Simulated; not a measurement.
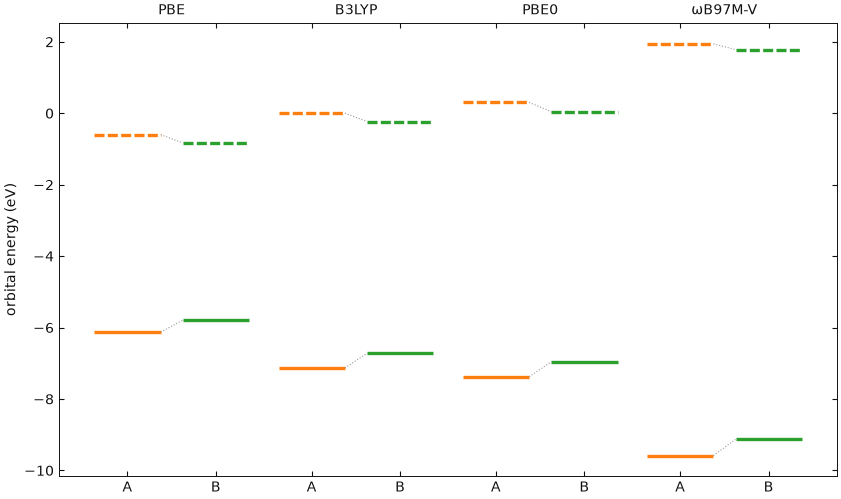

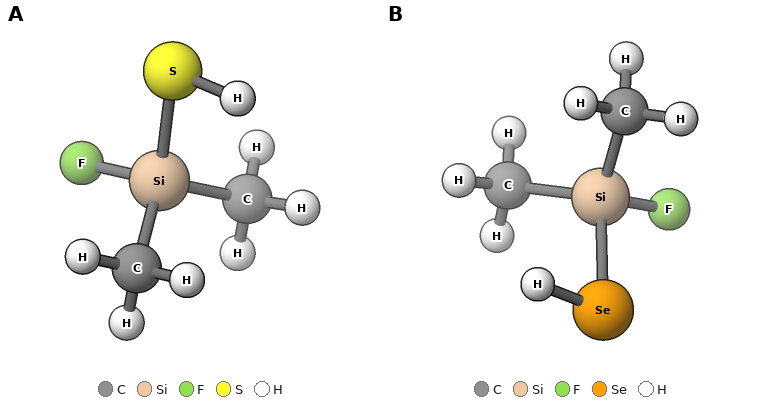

One change: A, C₂H₇FSSi (SMILES C[Si](C)(F)S), becomes B, C₂H₇FSeSi (SMILES C[Si](C)(F)[SeH]). SH on Si is replaced by SeH. HOMO (solid) and LUMO (dashed) computed in def2-TZVPP at PBE0-D4/def2-TZVP geometries, both minima by their frequencies, gas phase. Empty levels above zero depend strongly on the basis.

What does the change do to HOMO and LUMO?

Answer. PBE: the HOMO rises by 0.33 eV, the LUMO falls by 0.23 eV, and the separation goes from 5.53 to 4.96 eV. B3LYP: the HOMO rises by 0.41 eV, the LUMO falls by 0.24 eV, and the separation goes from 7.13 to 6.49 eV. PBE0: the HOMO rises by 0.42 eV, the LUMO falls by 0.26 eV, and the separation goes from 7.68 to 7.00 eV. ωB97M-V: the HOMO rises by 0.45 eV, the LUMO falls by 0.16 eV, and the separation goes from 11.52 to 10.92 eV.

Do the functionals agree on the effect?

Answer. They agree on the direction for both levels; the HOMO shift lies between 0.33 and 0.45 eV and the LUMO shift between −0.26 and −0.16 eV, while the separations themselves differ by up to 6.0 eV between functionals.
